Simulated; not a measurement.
Single-point calculation, with input and output: LiLa₃Ag₃

System: LiLa₃Ag₃ (slab, 7 atoms in the cell).
Method: DFT, PBE, plane waves, PAW, no spin polarisation.

Figures and captions count atoms from 1; the log counts them from 0 in places.

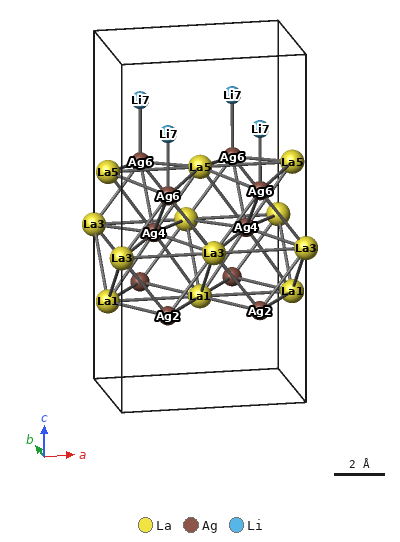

Fig. 1: The structure (ball-and-stick view of the 2 × 1 repeat of the cell, with the vacuum cut short, seen slightly off an axis; atoms are numbered from 1 in the order of the input). An atom can appear more than once, as a periodic image.

Input file:
```yaml
crystal:
  lattice:
    - [3.8306451127, 0.0, 0.0]
    - [0.0, 5.417350271, 0.0]
    - [0.0, 0.0, 24.417350271]
  atoms:
    - { symbol: La, position: [0.0, 0.5, 0.3481131206] }
    - { symbol: Ag, position: [0.5, 0.0, 0.3481131206] }
    - { symbol: La, position: [0.0004405113, 0.0009662409, 0.4515782365] }
    - { symbol: Ag, position: [0.500281791, 0.5029104556, 0.4620911526] }
    - { symbol: La, position: [0.000318387, 0.4945538551, 0.5716777572] }
    - { symbol: Ag, position: [0.5006539181, -0.0077228199, 0.5554717418] }
    - { symbol: Li, position: [0.4998882081, 0.9955365209, 0.6617358289] }
basis:
  ecutwfc: 420
kpoints:
  mp_grid: { grid: [8, 6, 1] }
hamiltonian:
  xc: pbe
scf:
  occupations: { method: gaussian, width: 0.1 }
  mixing: { preconditioner: local_kerker }
output:
  forces: true
  eigenvalues: true
efield:
  axis: 3
  dipole_correction: true
  ramp_width: 0.04
```

Machine: 4 threads of Arm Neoverse V2, 24 GiB of memory available, shared host.

Launch command:
```bash
dft run input.yaml --threads 4 --pin off --max-ram 10240MiB --backend cpu --events-out ev --progress --plain --runs-dir out
```

What the program printed:
```
Engine: dft, aarch64-unknown-linux-gnu
Pseudopotentials: kind: paw
Pseudopotential: La, paw, valence charge 11, recommended cutoff 420 eV (normal), La.paw
Pseudopotential: Ag, paw, valence charge 19, recommended cutoff 420 eV (normal), Ag.paw
Pseudopotential: Li, paw, valence charge 3, recommended cutoff 420 eV (normal), Li.paw
Functional definition: PBE
  parameter kappa = 0.804
  parameter beta = 0.06672455060314922
  exchange = pbe_x(kappa = kappa, mu = beta*pi^2/3)
  correlation = pbe_c(beta = beta)
Crystal: 7 atoms, lattice volume = 506.708 Å³
Basis set: ecut = 420 eV, 9875 PW (Γ), exchange–correlation on 54×80×360 points (8 copies of the dense FFT grid, shifted against one another)
Bands: 56, of which v1, the nominal top of the filled ones, is band 47 counted from 1 (46 counted from 0)
Symmetry: 1 space group operations
Space group: P1 (ITA 1), of the structure as read, at distance tolerance 8.0e-5 Å
k-points: 26 of 48 (time reversal used)
Non-local potential: La, projectors of the file, l = 0: 3, l = 1: 2, l = 2: 2, l = 3: 3
Non-local potential: Ag, projectors of the file, l = 0: 3, l = 1: 2, l = 2: 2, l = 3: 1
Non-local potential: Li, projectors of the file, l = 0: 3, l = 1: 2, l = 2: 1
PAW form: soft (Blöchl's): semilocal exchange-correlation on the pseudo side does not see the compensation charge
PAW one-centre angular grid: La, 590 points (default); XC on 64 Gauss nodes
PAW one-centre angular grid: Ag, 590 points (default); XC on 64 Gauss nodes
PAW one-centre angular grid: Li, 110 points (default); XC on 64 Gauss nodes
Initial density: superposition of atomic densities (neutral atoms: chi_scale 0, normalization atom), corrected by the library's trained network
Initial wavefunctions: pseudopotential atomic-orbital guess
Functional: x = pbe(κ = 0.804, μ = 0.2195149727645171), c = pbe(β = 0.06672455060314922)
SCF iter   1: F=—  HF=-41726.392924 eV  |F-HF|=—  |Δ(HF+E_count)|=         —  Δρ=2.70e-3  dr2=1.16e0  ethr=1.77e-3  p=0.097 e·Å  D=3.45e-2 V/Å  ΔV_dip=-0.84 eV  dr2_dipole=6.54e-1  V_vac-E_F(+/−)=2.29/3.13 eV  ⟨swp⟩=11.6  Hψ=7426  notcnv=0
efield: sawtooth ramp at fractional position 0.9849 (placed from the atoms, in the widest stretch of the axis that holds none; the zero of the levels goes with the place), width 0.0400; the density the first Hamiltonian is built on has a dipole p = 0.097 e·Å; the dipole correction subtracts the counter field D = 3.45e-2 V/Å, which shifts the + side's vacuum level by -0.84 eV against the − side's; the planar-averaged density in the ramp window peaks in size at 1.9e-5 e/Å³
SCF iter   2: F=—  HF=-41736.320565 eV  |F-HF|=—  |Δ(HF+E_count)|=    9.93e0  Δρ=5.18e-2  dr2=3.07e2  ethr=1.24e-3  p=-0.860 e·Å  D=-3.07e-1 V/Å  ΔV_dip=7.50 eV  dr2_dipole=1.52e2  V_vac-E_F(+/−)=7.65/0.18 eV  ⟨swp⟩=10.3  Hψ=5636  notcnv=0  defer=49  κ⁻¹=1.0e0(r=1)
SCF iter   3: F=—  HF=-41727.430754 eV  |F-HF|=—  |Δ(HF+E_count)|=    8.89e0  Δρ=1.10e-2  dr2=3.80e1  ethr=1.24e-3  p=-0.156 e·Å  D=-5.58e-2 V/Å  ΔV_dip=1.36 eV  dr2_dipole=2.10e1  V_vac-E_F(+/−)=3.53/2.16 eV  ⟨swp⟩=8.2  Hψ=4700  notcnv=0  defer=7  κ⁻¹=7.4e-3(r=2)
SCF iter   4: F=—  HF=-41726.394505 eV  |F-HF|=—  |Δ(HF+E_count)|=    1.04e0  Δρ=3.31e-3  dr2=2.17e0  ethr=1.24e-3  p=0.006 e·Å  D=2.04e-3 V/Å  ΔV_dip=-0.05 eV  dr2_dipole=1.16e0  V_vac-E_F(+/−)=2.81/2.86 eV  ⟨swp⟩=5.9  Hψ=2624  notcnv=0  defer=45  κ⁻¹=1.0e-4(r=3)
SCF iter   5: F=—  HF=-41726.342001 eV  |F-HF|=—  |Δ(HF+E_count)|=   5.25e-2  Δρ=1.26e-3  dr2=1.52e-2  ethr=1.24e-3  p=0.039 e·Å  D=1.40e-2 V/Å  ΔV_dip=-0.34 eV  dr2_dipole=3.32e-6  V_vac-E_F(+/−)=2.73/3.07 eV  ⟨swp⟩=5.0  Hψ=3269  notcnv=0  defer=72  κ⁻¹=1.3e-5(r=4)
SCF iter   6: F=—  HF=-41726.341771 eV  |F-HF|=—  |Δ(HF+E_count)|=   2.30e-4  Δρ=7.07e-4  dr2=2.57e-2  ethr=1.63e-5  p=0.034 e·Å  D=1.20e-2 V/Å  ΔV_dip=-0.29 eV  dr2_dipole=1.38e-2  V_vac-E_F(+/−)=2.83/3.12 eV  ⟨swp⟩=3.9  Hψ=2805  notcnv=0  defer=67  κ⁻¹=2.8e-6(r=5)
SCF iter   7: F=—  HF=-41726.341572 eV  |F-HF|=—  |Δ(HF+E_count)|=   1.99e-4  Δρ=3.72e-4  dr2=2.46e-2  ethr=1.63e-5  p=0.017 e·Å  D=5.91e-3 V/Å  ΔV_dip=-0.14 eV  dr2_dipole=1.21e-2  V_vac-E_F(+/−)=2.96/3.10 eV  ⟨swp⟩=3.3  Hψ=1798  notcnv=0  defer=74  κ⁻¹=1.0e-6(r=6)
SCF iter   8: F=—  HF=-41726.340951 eV  |F-HF|=—  |Δ(HF+E_count)|=   6.21e-4  Δρ=2.50e-4  dr2=1.28e-3  ethr=1.63e-5  p=0.018 e·Å  D=6.51e-3 V/Å  ΔV_dip=-0.16 eV  dr2_dipole=4.91e-5  V_vac-E_F(+/−)=2.98/3.14 eV  ⟨swp⟩=2.3  Hψ=1632  notcnv=0  defer=74  κ⁻¹=2.0e-7(r=7)
SCF iter   9: F=—  HF=-41726.340911 eV  |F-HF|=—  |Δ(HF+E_count)|=   4.01e-5  Δρ=1.82e-4  dr2=4.94e-4  ethr=1.38e-6  p=0.019 e·Å  D=6.67e-3 V/Å  ΔV_dip=-0.16 eV  dr2_dipole=2.24e-5  V_vac-E_F(+/−)=2.97/3.13 eV  ⟨swp⟩=2.0  Hψ=1723  notcnv=0  defer=73  κ⁻¹=2.3e-8(r=8)
SCF iter  10: F=—  HF=-41726.340853 eV  |F-HF|=—  |Δ(HF+E_count)|=   5.83e-5  Δρ=5.60e-5  dr2=2.12e-4  ethr=5.31e-7  p=0.020 e·Å  D=7.10e-3 V/Å  ΔV_dip=-0.17 eV  dr2_dipole=9.54e-5  V_vac-E_F(+/−)=2.96/3.13 eV  ⟨swp⟩=2.0  Hψ=2182  notcnv=0  defer=73  κ⁻¹=2.8e-8(r=8)
SCF iter  11: F=—  HF=-41726.340843 eV  |F-HF|=—  |Δ(HF+E_count)|=   9.92e-6  Δρ=2.72e-5  dr2=9.17e-6  ethr=2.28e-7  p=0.020 e·Å  D=7.25e-3 V/Å  ΔV_dip=-0.18 eV  dr2_dipole=1.58e-6  V_vac-E_F(+/−)=2.96/3.13 eV  ⟨swp⟩=1.7  Hψ=1461  notcnv=0  defer=73  κ⁻¹=2.8e-8(r=8)
SCF iter  12: F=—  HF=-41726.340750 eV  |F-HF|=—  |Δ(HF+E_count)|=   9.27e-5  Δρ=6.30e-6  dr2=1.12e-6  ethr=9.86e-9  p=0.021 e·Å  D=7.35e-3 V/Å  ΔV_dip=-0.18 eV  dr2_dipole=3.28e-7  V_vac-E_F(+/−)=2.95/3.13 eV  ⟨swp⟩=3.0  Hψ=2473  notcnv=0  defer=69  κ⁻¹=5.7e-8(r=8)
SCF iter  13: F=—  HF=-41726.340750 eV  |F-HF|=—  |Δ(HF+E_count)|=   9.39e-8  Δρ=3.45e-6  dr2=7.88e-7  ethr=1.21e-9  p=0.021 e·Å  D=7.32e-3 V/Å  ΔV_dip=-0.18 eV  dr2_dipole=2.63e-7  V_vac-E_F(+/−)=2.95/3.13 eV  ⟨swp⟩=2.2  Hψ=1825  notcnv=0  defer=67  κ⁻¹=3.8e-7(r=8)
SCF iter  14: F=-41726.340750 eV  HF=-41726.340750 eV  |F-HF|=1.04e-7  |Δ(HF+E_count)|=   2.21e-8  Δρ=1.05e-6  dr2=7.39e-8  ethr=1.08e-10  p=0.021 e·Å  D=7.33e-3 V/Å  ΔV_dip=-0.18 eV  dr2_dipole=3.58e-8  V_vac-E_F(+/−)=2.95/3.13 eV  ⟨swp⟩=22.2  Hψ=9653  notcnv=0
SCF 1 converged in 14 iterations: F = -41726.340750 eV  dr2 = 7.39e-8
  greatest PAW one-centre occupation: 1.001 electrons in one spin orbital (limit 2), on the Ag atom at site 5 (counted from 0), in its partial waves of l = 0
```

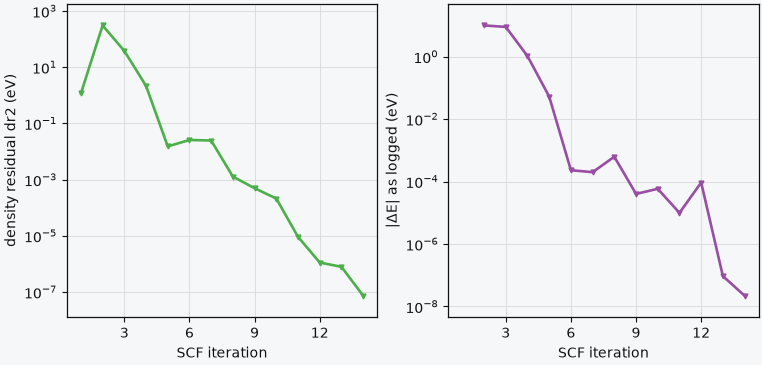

Fig. 2: Convergence of the self-consistent field: density residual dr2 and size of the energy change against the SCF iteration. The residual comes down, with one marked jump up, by a factor of about 250, at step 2.

```
SCF converged after 14 iterations
Stability not checked: this state was not tested for a lower state beside it, because the mixer in use, unlike msr1, does not test its closes by its own steps (another_mixer; see scf.mixing.algorithm and scf.lower_state_search)
Free energy (F): -41726.340750 eV
Harris-Foulkes:  -41726.340750 eV  (|F-HF|=1.04e-7)
Internal energy: -41726.301776 eV  (E = F + TS)
E sigma→0 (E₀):  -41726.321263 eV
Entropy (-TS):   -0.038974 eV (-5.568 meV/atom)
Fermi energy:    2.449443 eV
Dipole field:    D = 0.007172 V/Å  (p = 0.020083 e·Å, saw-weighted, corrected)
Work function:   Φ+ = 2.9558 eV   Φ− = 3.1309 eV
Levels:          The Fermi level and band energies are counted from a zero that moves with the ramp; work functions are not
--- Per-component energies (eV) ---
  E_band       = -2089.821326
  E_kinetic    = 2171.944213
  E_local      = -79874.355148  (includes V_loc(G=0)·N_el)
  E_nonlocal   = 488.090996
  E_hartree    = 38856.587736
  E_xc         = -978.698557
  E_vxc        = -1154.706933  (∫ρ·V_xc dr)
  E_paw        = -27973.262097  (= ΣΔE_a)
  E_vpaw       = -1434.687958  (= ΣTr[D̂ρ^β])
  E_aug_tail   = 0.000947  (compensation charges beyond the density's cutoff)
  E_efield     = 0.000072  (sawtooth field / dipole correction)
  E_vefield    = 0.690100  (∫n·V_field dr)
  E_ewald      = 25583.390062
  E_smearing   = -0.038974  (= −TS)
  E_closure    = -0.000000  (closes the sum)
  Σ components = -41726.340750   (vs F -41726.340750, Δ=0.00e0)
--- Forces (eV/Å), atoms counted from 1 ---
  atom   1  La     0.00004103    -0.00017266    -0.04230136
  atom   2  Ag     0.00154658    -0.00034190     0.04383898
  atom   3  La    -0.00052285     0.00434885    -0.00012789
  atom   4  Ag     0.00036752    -0.00912677    -0.01035338
  atom   5  La     0.00068334    -0.00303253     0.00106052
  atom   6  Ag    -0.00215067     0.01198979     0.00503176
  atom   7  Li     0.00003487    -0.00366498     0.00297751
  max |Σ_I F_I| component: 1.26e-4 eV/Å
--- Band table (eV; the first three rows and the last of 26) ---
  k-point 0: bands = ["-89.9467", "-89.8128", "-89.7011", "-53.4265", "-53.3958", "-53.3786", "-53.2804", "-53.2767", "-53.2602", "-53.1700", "-53.1519", "-53.1445", "-45.0675", "-31.0814", "-30.9766", "-30.6024", "-14.8981", "-14.8324", "-14.7080", "-14.6334", "-14.3779", "-14.3234", "-14.3051", "-14.2316", "-14.0298", "-2.6677", "-2.5639", "-2.5339", "-2.4760", "-2.4118", "-2.3354", "-2.3325", "-2.3043", "-2.2959", "-2.2475", "-2.2011", "-2.0635", "-2.0161", "-1.9747", "-1.9539", "-1.7642", "-1.0624", "-0.1050", "1.5846", "2.3281", "2.4154", "2.5655", "2.6909", "3.1368", "3.1473", "3.2645", "3.3776", "3.4136", "3.4316", "3.5239", "3.5518"]
  k-point 1: bands = ["-89.9467", "-89.8128", "-89.7011", "-53.4265", "-53.3958", "-53.3787", "-53.2804", "-53.2767", "-53.2602", "-53.1700", "-53.1519", "-53.1445", "-45.0675", "-31.0805", "-30.9762", "-30.6030", "-14.9076", "-14.8588", "-14.6988", "-14.6496", "-14.3779", "-14.3058", "-14.3047", "-14.2327", "-14.0326", "-2.6390", "-2.5469", "-2.4949", "-2.4195", "-2.3775", "-2.2959", "-2.2879", "-2.2812", "-2.2126", "-2.1865", "-2.1079", "-2.0626", "-1.9963", "-1.9784", "-1.9583", "-1.8105", "-0.9000", "0.0029", "1.4534", "2.0614", "2.2264", "2.4855", "2.6761", "2.9701", "3.1033", "3.2501", "3.4130", "3.4561", "3.4610", "3.5366", "3.5647"]
  k-point 2: bands = ["-89.9467", "-89.8128", "-89.7011", "-53.4265", "-53.3958", "-53.3787", "-53.2804", "-53.2767", "-53.2602", "-53.1701", "-53.1519", "-53.1445", "-45.0675", "-31.0786", "-30.9754", "-30.6042", "-14.9313", "-14.8966", "-14.6959", "-14.6714", "-14.3779", "-14.3071", "-14.2732", "-14.2339", "-14.0382", "-2.5680", "-2.4794", "-2.4322", "-2.3584", "-2.3127", "-2.2741", "-2.2100", "-2.1887", "-2.1400", "-2.1324", "-2.0600", "-2.0365", "-1.9775", "-1.9488", "-1.9233", "-1.4821", "-0.3976", "0.1094", "1.0355", "1.3401", "2.1662", "2.3875", "2.6183", "2.6945", "2.8689", "3.3182", "3.4014", "3.4646", "3.4982", "3.5410", "3.5791"]
  k-point 25: bands = ["-89.9466", "-89.8128", "-89.7011", "-53.4263", "-53.3977", "-53.3785", "-53.2803", "-53.2787", "-53.2601", "-53.1699", "-53.1538", "-53.1444", "-45.0672", "-31.0303", "-30.9273", "-30.5548", "-14.9626", "-14.8960", "-14.8570", "-14.8083", "-14.6635", "-14.6266", "-14.5851", "-14.1934", "-14.1538", "-2.5433", "-2.5288", "-2.5004", "-2.4483", "-2.4482", "-2.3912", "-2.3022", "-2.2614", "-2.2085", "-2.1802", "-2.1421", "-2.1332", "-1.9715", "-1.7712", "-1.6705", "-0.0311", "0.1049", "0.2402", "2.2066", "2.2790", "2.3484", "2.8611", "3.0087", "3.1848", "3.2568", "3.2887", "3.3005", "3.4285", "3.5010", "3.5307", "3.5678"]
```

Summary:

- outcome: converged
- electrons treated: 93
- free energy: −41726.3407 eV
- Fermi energy: 2.449 eV
- gap on the k-point mesh: none (metallic)
- largest force (length of the vector): 0.044 eV/Å
- wall time: 35 s (CPU time 2.3 min)
- peak memory: 1.2 GiB

Settings chosen away from the usual ones: scf.mixing.preconditioner set to local_kerker.
